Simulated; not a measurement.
## CdAg2: band-structure calculation

System: CdAg2 (Fd-3m, 6 atoms in the cell).
Method: DFT PBE, scalar-relativistic, plane waves, PAW, no spin polarisation.

The structure was made by a generator, so it may or may not be a known phase. Figures and captions count atoms from 1; the log counts them from 0 in places.

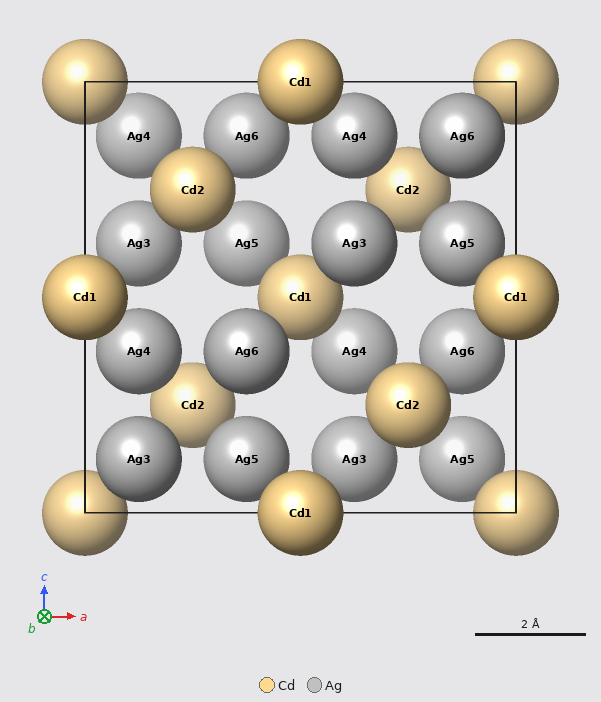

Fig. 1: The structure (spheres-only view of the cell 4 times as large as that of the calculation, set on its symmetry axes, along the b axis; atoms are numbered from 1 in the order of the input).

**Input file**
```yaml
crystal:
  lattice:
    - [0.0, 3.9307167, 3.9307167]
    - [3.9307167, 0.0, 3.9307167]
    - [3.9307167, 3.9307167, 0.0]
  atoms:
    - { symbol: Cd, position: [0.5, 0.5, 0.5] }
    - { symbol: Cd, position: [0.75, 0.75, 0.75] }
    - { symbol: Ag, position: [0.125, 0.125, 0.125] }
    - { symbol: Ag, position: [0.625, 0.125, 0.125] }
    - { symbol: Ag, position: [0.125, 0.125, 0.625] }
    - { symbol: Ag, position: [0.125, 0.625, 0.125] }
basis:
  ecutwfc: 420
kpoints:
  mp_grid: { grid: [8, 8, 8] }
  band_path:
    path:
      - [[0.0, 0.0, 0.0], [0.5, 0.0, 0.5], [0.625, 0.25, 0.625]]
      - [[0.375, 0.375, 0.75], [0.0, 0.0, 0.0], [0.5, 0.5, 0.5], [0.5, 0.25, 0.75], [0.5, 0.0, 0.5]]
    npoints: 14
hamiltonian:
  xc: pbe
scf:
  occupations: { method: gaussian, width: 0.1 }
  n_extra_bands: 15
output:
  forces: true
  stress: true
  eigenvalues: true
  populations: true
  dos: { projected: true, de: 0.02, nscf_kmesh: { grid: [10, 10, 10] } }
  bader: true
  write_density: true
  write_potential: true
  elf: true
  volumetric_format: npy
```

Command:
```bash
dft run input.yaml --threads 4 --pin off --max-ram 8192MiB --backend cpu --events-out ev --progress --plain --runs-dir out
```

**What the program printed**
```
scf.n_extra_bands = 15 over 58 filled bands (N_el = 116.0): the run solves 73 bands
Engine: dft, aarch64-unknown-linux-gnu
Pseudopotentials: kind: paw
Pseudopotential: Cd, paw, valence charge 20, recommended cutoff 420 eV (normal), Cd.paw
Pseudopotential: Ag, paw, valence charge 19, recommended cutoff 420 eV (normal), Ag.paw
Functional definition: PBE
  parameter kappa = 0.804
  parameter beta = 0.06672455060314922
  exchange = pbe_x(kappa = kappa, mu = beta*pi^2/3)
  correlation = pbe_c(beta = beta)
Crystal: 6 atoms, lattice volume = 121.463 Å³
Basis set: ecut = 420 eV, 2421 PW (Γ), exchange–correlation on 80×80×80 points (8 copies of the dense FFT grid, shifted against one another)
Bands: 73, of which v1, the nominal top of the filled ones, is band 58 counted from 1 (57 counted from 0)
Symmetry: 48 space group operations
Space group: Fd-3m (ITA 227), of the structure as read, at distance tolerance 5.0e-5 Å
k-points: 29 of 512
Non-local potential: Cd, projectors of the file, l = 0: 3, l = 1: 2, l = 2: 2, l = 3: 1
Non-local potential: Ag, projectors of the file, l = 0: 3, l = 1: 2, l = 2: 2, l = 3: 1
PAW form: soft (Blöchl's): semilocal exchange-correlation on the pseudo side does not see the compensation charge
PAW one-centre angular grid: Cd, 590 points (default); XC on 64 Gauss nodes
PAW one-centre angular grid: Ag, 590 points (default); XC on 64 Gauss nodes
Initial density: superposition of atomic densities (neutral atoms: chi_scale 0, normalization atom), corrected by the library's trained network
Initial wavefunctions: pseudopotential atomic-orbital guess
Functional: x = pbe(κ = 0.804, μ = 0.2195149727645171), c = pbe(β = 0.06672455060314922)
SCF iter   1: F=—  HF=-46870.953515 eV  |F-HF|=—  |Δ(HF+E_count)|=         —  Δρ=1.57e-3  dr2=6.42e-3  ethr=1.77e-3  ⟨swp⟩=5.2  Hψ=6769  notcnv=0  defer=88
preconditioner: auto → Kerker (q_TF=auto, 2.707 Å⁻¹)  [metal: Δε(μ)=0.009 eV  Ē_g=12.034 eV  σ=0.100 eV  W_gap=0.05  n_scr=50 (ndim 8)  ℏωp=27.8 eV  f_vac=0.000  D(μ)=2.40/eV (n_scr^D=14)]
SCF iter   2: F=—  HF=-46870.955027 eV  |F-HF|=—  |Δ(HF+E_count)|=   1.51e-3  Δρ=9.50e-4  dr2=2.77e-3  ethr=5.54e-6  ⟨swp⟩=2.0  Hψ=3061  notcnv=0  defer=112
SCF iter   3: F=—  HF=-46870.954451 eV  |F-HF|=—  |Δ(HF+E_count)|=   5.76e-4  Δρ=3.59e-4  dr2=4.82e-4  ethr=2.39e-6  ⟨swp⟩=2.0  Hψ=2186  notcnv=0  defer=112
SCF iter   4: F=—  HF=-46870.954329 eV  |F-HF|=—  |Δ(HF+E_count)|=   1.22e-4  Δρ=1.24e-4  dr2=1.66e-5  ethr=4.16e-7  ⟨swp⟩=2.0  Hψ=2549  notcnv=0  defer=112
SCF iter   5: F=—  HF=-46870.954334 eV  |F-HF|=—  |Δ(HF+E_count)|=   5.01e-6  Δρ=2.59e-5  dr2=1.75e-6  ethr=1.43e-8  ⟨swp⟩=2.0  Hψ=2581  notcnv=0  defer=112
SCF iter   6: F=-46870.954334 eV  HF=-46870.954334 eV  |F-HF|=1.49e-8  |Δ(HF+E_count)|=   3.07e-7  Δρ=9.77e-6  dr2=9.43e-8  ethr=8.62e-11  ⟨swp⟩=12.0  Hψ=15742  notcnv=0
SCF 1 converged in 6 iterations: F = -46870.954334 eV  dr2 = 9.43e-8
  greatest PAW one-centre occupation: 1.000 electrons in one spin orbital (limit 2), on the Ag atom at site 5 (counted from 0), in its partial waves of l = 0
NSCF: frozen V_eff on 86 k-points
NSCF: frozen V_eff on 47 k-points
SCF converged after 6 iterations
Free energy (F): -46870.954334 eV
Harris-Foulkes:  -46870.954334 eV  (|F-HF|=1.49e-8)
Internal energy: -46870.942152 eV  (E = F + TS)
E sigma→0 (E₀):  -46870.948243 eV
Entropy (-TS):   -0.012181 eV (-2.030 meV/atom)
Fermi energy:    14.588314 eV
--- Per-component energies (eV) ---
  E_band       = -1919.751836
  E_kinetic    = 3117.432959
  E_local      = -15770.588217  (includes V_loc(G=0)·N_el)
  E_nonlocal   = 384.416040
  E_hartree    = 7228.045114
  E_xc         = -1092.331056
  E_vxc        = -1381.943307  (∫ρ·V_xc dr)
  E_paw        = -23773.418320  (= ΣΔE_a)
  E_vpaw       = -2725.141924  (= ΣTr[D̂ρ^β])
  E_aug_tail   = 0.001254  (compensation charges beyond the density's cutoff)
  E_ewald      = -16964.499927
  E_smearing   = -0.012181  (= −TS)
  E_closure    = -0.000000  (closes the sum)
  Σ components = -46870.954334   (vs F -46870.954334, Δ=0.00e0)
--- Forces (eV/Å), atoms counted from 1 ---
  atom   1  Cd    -0.00000000    -0.00000000     0.00000000
  atom   2  Cd     0.00000000    -0.00000000    -0.00000000
  atom   3  Ag     0.00000000    -0.00000000    -0.00000000
  atom   4  Ag     0.00000000     0.00000000    -0.00000000
  atom   5  Ag     0.00000000    -0.00000000    -0.00000000
  atom   6  Ag     0.00000000    -0.00000000     0.00000000
  max |Σ_I F_I| component: 5.78e-18 eV/Å
--- Stress (GPa, compression-positive) ---
       -0.000543       0.000000      -0.000000
       -0.000000      -0.000543       0.000000
        0.000000       0.000000      -0.000543
  P = ⅓ Tr σ = -0.0005 GPa (-0.005 kbar)
--- Band table (eV; the first three rows and the last of 29) ---
  k-point 0: bands = ["-88.0341", "-88.0337", "-77.3790", "-77.3589", "-77.3589", "-77.3589", "-49.0904", "-49.0904", "-49.0904", "-49.0872", "-49.0872", "-49.0872", "-40.9999", "-40.8951", "-40.8951", "-40.8951", "-40.8634", "-40.8634", "-40.7914", "-40.7914", "-40.7914", "-40.7734", "-40.7734", "-40.7734", "5.9119", "5.9119", "5.9119", "5.9278", "5.9278", "6.1827", "6.1827", "6.1827", "6.2110", "6.2110", "6.9153", "7.9001", "8.7914", "8.7914", "8.7914", "9.2214", "9.2214", "9.3996", "9.3996", "9.3996", "10.8492", "10.8492", "10.8492", "11.0039", "11.0039", "11.0678", "11.0678", "11.0678", "11.9946", "11.9946", "11.9946", "14.3135", "15.3248", "15.3248", "15.3248", "16.5208", "16.9170", "17.5995", "17.5995", "17.5995", "18.6964", "18.6964", "20.1234", "20.1234", "20.1234", "26.3877", "26.3877", "26.3877", "26.9936"]
  k-point 1: bands = ["-88.0341", "-88.0337", "-77.3785", "-77.3595", "-77.3589", "-77.3589", "-49.0904", "-49.0904", "-49.0903", "-49.0872", "-49.0871", "-49.0871", "-40.9947", "-40.8937", "-40.8928", "-40.8928", "-40.8621", "-40.8621", "-40.7939", "-40.7939", "-40.7914", "-40.7801", "-40.7744", "-40.7744", "5.8872", "5.8872", "5.9220", "5.9562", "5.9562", "6.1628", "6.1675", "6.1675", "6.2210", "6.2210", "7.0416", "7.9704", "8.8069", "8.8485", "8.8485", "9.2493", "9.2493", "9.3848", "9.4553", "9.4553", "10.8137", "10.8137", "10.8458", "10.9397", "10.9613", "10.9613", "11.0631", "11.0631", "11.8357", "11.8357", "11.9946", "13.8526", "14.6487", "15.3408", "15.3408", "16.5782", "17.0060", "17.4968", "17.4968", "18.5281", "18.5281", "18.6711", "20.7682", "20.8894", "20.8894", "25.5855", "25.9405", "25.9405", "26.8869"]
  k-point 2: bands = ["-88.0341", "-88.0337", "-77.3769", "-77.3610", "-77.3589", "-77.3589", "-49.0905", "-49.0905", "-49.0902", "-49.0873", "-49.0871", "-49.0871", "-40.9815", "-40.8886", "-40.8876", "-40.8876", "-40.8575", "-40.8575", "-40.8022", "-40.8022", "-40.7988", "-40.7913", "-40.7761", "-40.7761", "5.8749", "5.8749", "5.9285", "5.9738", "5.9738", "6.1331", "6.1521", "6.1521", "6.2269", "6.2269", "7.4038", "8.1674", "8.8589", "8.9820", "8.9820", "9.3425", "9.3425", "9.3465", "9.6331", "9.6331", "10.6027", "10.6520", "10.6520", "10.8376", "10.8902", "10.8902", "11.0530", "11.0530", "11.4611", "11.4611", "11.9946", "12.3955", "14.5869", "15.2921", "15.2921", "16.0286", "17.1234", "17.1234", "17.7443", "18.9755", "18.9755", "20.5998", "22.2619", "22.2988", "22.2988", "23.9505", "24.4814", "24.4814", "27.4274"]
  k-point 28: bands = ["-88.0339", "-88.0339", "-77.3690", "-77.3690", "-77.3589", "-77.3589", "-49.0907", "-49.0907", "-49.0888", "-49.0888", "-49.0868", "-49.0868", "-40.9169", "-40.9169", "-40.8649", "-40.8649", "-40.8393", "-40.8393", "-40.8354", "-40.8354", "-40.8055", "-40.8055", "-40.7920", "-40.7920", "5.8419", "5.8419", "5.9858", "5.9858", "6.0327", "6.0327", "6.0874", "6.0874", "6.2827", "6.2827", "8.9624", "8.9624", "9.1552", "9.1552", "9.3754", "9.3754", "9.7410", "9.7410", "9.9321", "9.9321", "10.0920", "10.0920", "10.4243", "10.4243", "10.4835", "10.4835", "10.6918", "10.6918", "11.0485", "11.0485", "11.6894", "11.6894", "11.9702", "11.9702", "16.7328", "16.7328", "17.3256", "17.3256", "21.8343", "21.8343", "22.1288", "22.1288", "22.2121", "22.2121", "22.7550", "22.7550", "25.6142", "25.6142", "26.5974"]
--- Löwdin populations: 6 sites ---
  site symbol       q [e]
     0     Cd     19.3829
     1     Cd     19.3829
     2     Ag     19.0291
     3     Ag     19.0291
     4     Ag     19.0291
     5     Ag     19.0291
  spilling = 0.009636 (of n_electrons = 116.000000)
--- Bader charges: 6 sites ---
  site symbol  charge [e]  shift [e]
     0     Cd      0.2924     0.0000
     1     Cd      0.2924     0.0000
     2     Ag     -0.1462     0.0000
     3     Ag     -0.1462     0.0000
     4     Ag     -0.1462     0.0000
     5     Ag     -0.1462     0.0000
  estimated error of the sums over rays = 5.6e-4 e
```

**File bader_charges.tsv**
```
# site	symbol	x_ang	y_ang	z_ang	partial_charge_e	electrons	volume_ang3	relative_density_drop	shared_charge_e	partial_wave_shift_e
# quadrature_error_electrons = 5.6e-4
0	Cd	3.9307	3.9307	3.9307	0.29242	47.70758	21.89	-	0.29242	0.00000
1	Cd	5.8961	5.8961	5.8961	0.29242	47.70758	21.89	-	0.29242	0.00000
2	Ag	0.9827	0.9827	0.9827	-0.14621	47.14621	19.42	-	-0.14621	0.00000
3	Ag	0.9827	2.9480	2.9480	-0.14620	47.14620	19.42	-	-0.14620	0.00000
4	Ag	2.9480	2.9480	0.9827	-0.14622	47.14622	19.42	-	-0.14622	0.00000
5	Ag	2.9480	0.9827	2.9480	-0.14621	47.14621	19.42	-	-0.14621	0.00000
```

**File populations.tsv**
```
# site	symbol	l	j	q
# orbitals = lowdin
# n_electrons = 116.000000
# spilling = 0.009636
0	Cd	0_4S	-	1.998627
0	Cd	0_5S	-	1.398191
0	Cd	1_4P	-	5.999616
0	Cd	2_4D	-	9.986436
1	Cd	0_4S	-	1.998627
1	Cd	0_5S	-	1.398191
1	Cd	1_4P	-	5.999616
1	Cd	2_4D	-	9.986436
2	Ag	0_4S	-	1.994472
2	Ag	0_5S	-	1.156633
2	Ag	1_4P	-	5.998561
2	Ag	2_4D	-	9.879443
3	Ag	0_4S	-	1.994472
3	Ag	0_5S	-	1.156633
3	Ag	1_4P	-	5.998561
3	Ag	2_4D	-	9.879443
4	Ag	0_4S	-	1.994472
4	Ag	0_5S	-	1.156633
4	Ag	1_4P	-	5.998561
4	Ag	2_4D	-	9.879443
5	Ag	0_4S	-	1.994472
5	Ag	0_5S	-	1.156633
5	Ag	1_4P	-	5.998561
5	Ag	2_4D	-	9.879443
```

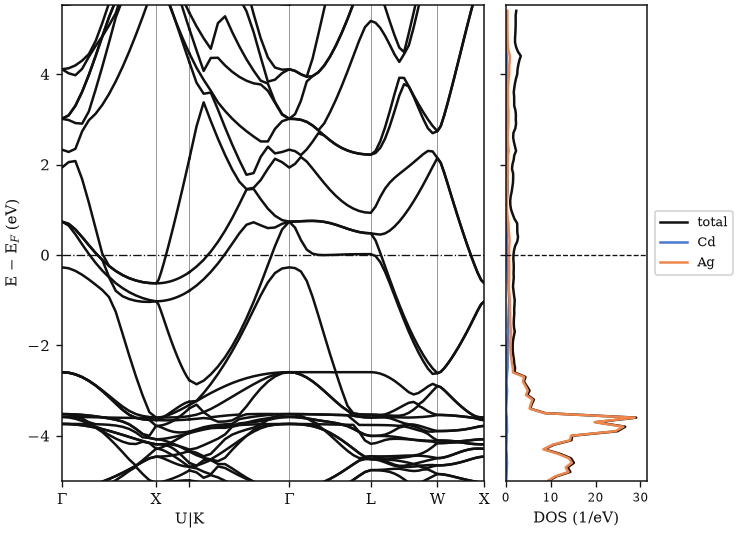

Fig. 2: Band structure along Γ–X–U|K–Γ–L–W–X and density of states (projected on Löwdin-orthogonalised atomic shells), with energies from the Fermi level. Bands cross the Fermi level: a metal at this level of theory.

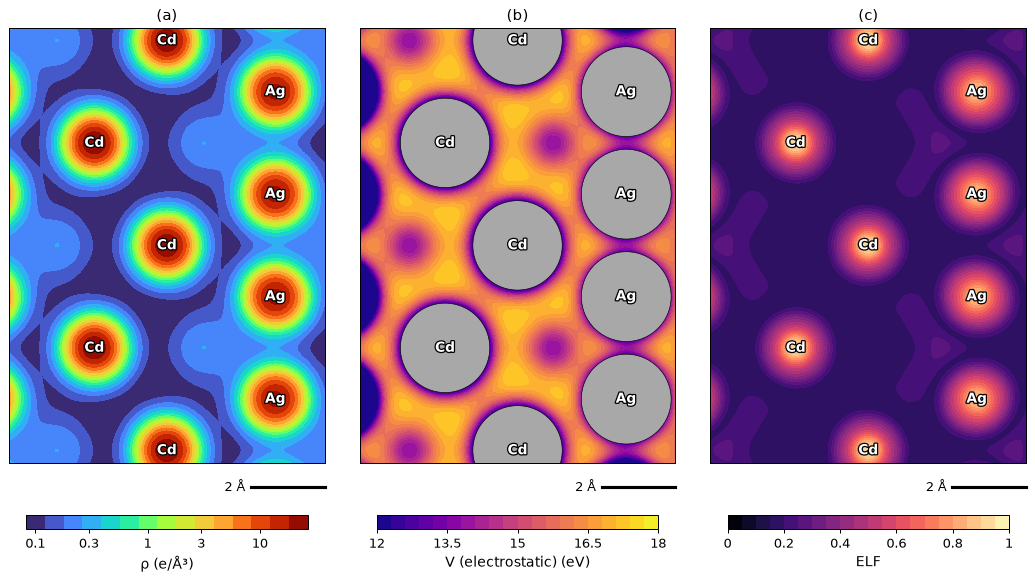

Fig. 3: (a) valence charge density (pseudo); (b) electrostatic potential energy of an electron; (c) electron localisation function on the (110) plane of the conventional cell. Grey discs, where drawn, cover atomic cores. Ag–Ag (2.78 Å): ρ is about 0.27 e/Å³ halfway; the ELF is about 0.20 at the midpoint (no shared electron pair). Cd–Ag (3.26 Å): ρ is about 0.12 e/Å³ halfway; the ELF is about 0.15 at the midpoint; no localised pair between them. Cd–Cd (3.40 Å): ρ at the midpoint is about 0.1 e/Å³; the ELF is about 0.15 at the midpoint; no shared electron pair. Away from the nuclei the density in this plane falls to 0.08 e/Å³ at its lowest. The strong features right at Cd and Ag lie inside the PAW spheres (semicore, d or f shells) and say nothing about bonding. Outside the cores the potential energy rises away from the atoms and is highest about 1.9 Å from the nearest atoms; outside the discs it spans about 5 eV, and its zero is arbitrary. Core electrons are frozen (PAW), so the fields are smoothed inside the atomic spheres.

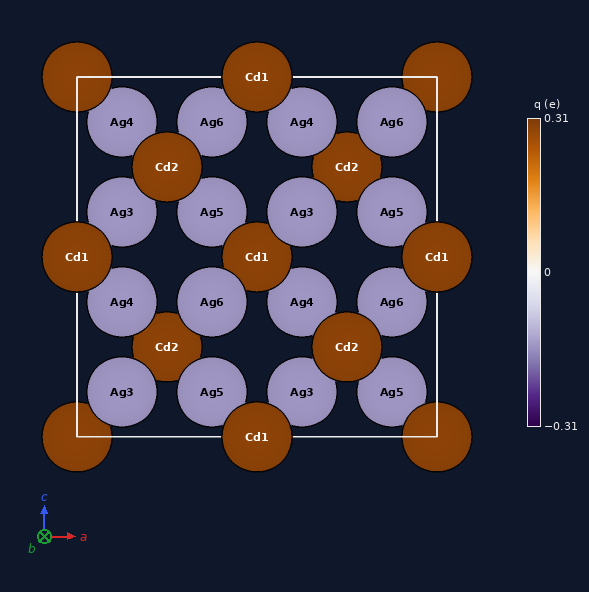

Fig. 4: Bader charges, as the colour of each atom (spheres-only view of the cell 4 times as large as that of the calculation, set on its symmetry axes, along the b axis; atoms are numbered from 1 in the order of the input). By element: Cd +0.29 and Ag −0.15 e.

**Summary**

- outcome: converged
- space group (tolerance 0.01 Å): Fd-3m (227)
- electrons treated: 116
- free energy: −46870.9543 eV
- Fermi energy: 14.588 eV
- gap on the k-point mesh: none (metallic)
- pressure: 0.00 GPa
- largest force (length of the vector): under 0.001 eV/Å
- hardware: 4 threads of Arm Neoverse V1, 24 GiB of memory available, shared host
- wall time: 20 s (CPU time 76 s)
- peak memory: 0.77 GiB
